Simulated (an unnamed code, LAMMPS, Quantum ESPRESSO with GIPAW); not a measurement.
# What 7Li NMR sees in a model silicate glass

The model is a silicate glass of 33 atoms, Si8Li6O19, relaxed by DFT.

```
Si Li O
1.0
     7.08325   -0.01908   -0.65624
    -0.01908    7.22348   -0.63552
    -0.65624   -0.63552    8.21004
Si Li O
8 6 19
Direct
  0.44401 0.65293 0.43579
  0.03364 0.17694 0.51517
  0.68795 0.55066 0.98236
  0.78886 0.48671 0.63055
  0.13384 0.01064 0.97900
  0.38186 0.23837 0.81608
  0.08795 0.78825 0.60357
  0.84575 0.23026 0.17162
  0.65519 0.96337 0.96147
  0.30361 0.64574 0.07146
  0.50890 0.93077 0.22019
  0.41863 0.30050 0.18916
  0.64078 0.03979 0.59392
  0.78716 0.75764 0.31108
  0.08421 0.87973 0.79393
  0.29198 0.72185 0.56540
  0.80993 0.55513 0.83008
  0.00224 0.94597 0.48539
  0.92466 0.08503 0.02180
  0.57404 0.49768 0.53518
  0.25154 0.20136 0.95761
  0.01948 0.24357 0.33528
  0.57910 0.83071 0.42746
  0.23101 0.24883 0.63971
  0.93203 0.61262 0.55183
  0.65743 0.75504 0.07813
  0.25500 0.90215 0.11013
  0.54040 0.08868 0.78697
  0.64349 0.15064 0.19265
  0.82063 0.43976 0.11890
  0.84946 0.26352 0.59856
  0.47359 0.45047 0.90289
  0.34835 0.53936 0.25904
```

Atoms are numbered through the whole cell, in this order.

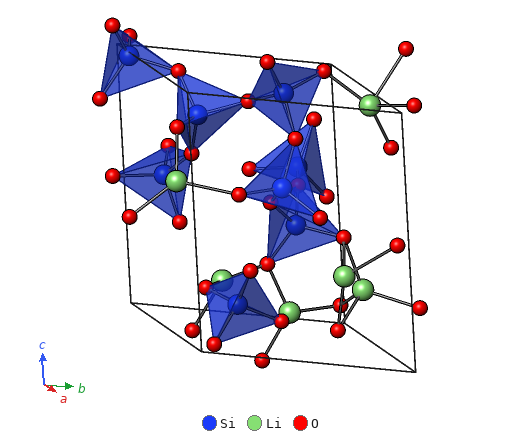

The relaxed model (silicon blue, lithium green, oxygen red). Some periodic images of atoms are drawn too.

```csv
atom,surroundings,mean bond (Å)
Li9,Li[4],2.011
Li10,Li[3],2.002
Li11,Li[4],1.941
Li12,Li[3],1.950
Li13,Li[3],1.967
Li14,Li[4],2.148
```

**Question.** What NMR parameters does DFT with PBE give for these sites (GIPAW shieldings, PAW field gradients)?

Shifts follow from reference lines fitted to measured solids with this functional and these files. 7Li: δ = (88.02 − σ), zero at aqueous Li+, fitted to 7 measured sites in Li2CO3, Li2O, Li2S, Li2Si2O5, Li3PO4, LiF and SrLi2SiO4, with a scatter of 0.56 ppm (standard error over the points kept). Those crystals were relaxed in atoms and cell by the unnamed code on the PAW set used for this model (soft_1). The σ that goes into the line is σ_iso plus the shape term of a spherical sample, 7.2 ppm here.

σ_iso holds no macroscopic shape term. C_Q is for 7Li.

```csv
atom,σ_iso (ppm),span (ppm),δ_iso (ppm),C_Q (MHz),η_Q
Li9,81.35,14.6,-0.54,0.350,0.22
Li10,81.07,15.7,-0.25,-0.314,0.99
Li11,80.70,7.9,0.11,-0.161,0.22
Li12,81.03,17.7,-0.21,0.405,0.74
Li13,81.03,19.1,-0.22,-0.374,0.98
Li14,81.73,10.1,-0.92,-0.230,0.90
```

The 7Li shift falls as the mean bond lengthens (correlation -0.93 over 6 atoms). A cell this small, quenched at 100 K/ps, samples local units but gives no reliable shares of them. Strain and the lack of motion tend to raise the couplings of tetrahedral and modifier sites above measured ones. The k mesh (2×2×2, shifted) is coarse and was not converged for this cell. The reference line of 7Li has a scatter of 0.56 ppm.

Measured cost of this study's runs, whether or not they are used above (PBE, Li6Si8O19, 33 atoms, k-mesh 2×2×2), on shared hosts:

| program | run | cutoff | hardware | wall time |
| --- | --- | --- | --- | --- |
| unnamed code | SCF and fields at the nuclei | 420 eV | 4 threads of Intel Xeon Platinum 8375C at 2.90GHz (Ice Lake) | 8.2 s |

Each time is that of one step. Some steps read the files of earlier runs, which need not all be listed here.

[Logs are printed without paths, hosts, clocks, repeated set-up lines and the standing remarks that a program may print on its own settings, such as how far it seeks lower states.]

[Hosts, paths, dates, database ids (printed as entryN), source tags and the programs' standing remarks are cut or masked in the printed files.]

[Where a shifted k mesh is named, it is that of the shielding runs; field gradients and relaxations by the unnamed code can have run on the unshifted mesh.]

[This study's Quantum ESPRESSO runs used a patched development version (8.0dev).]
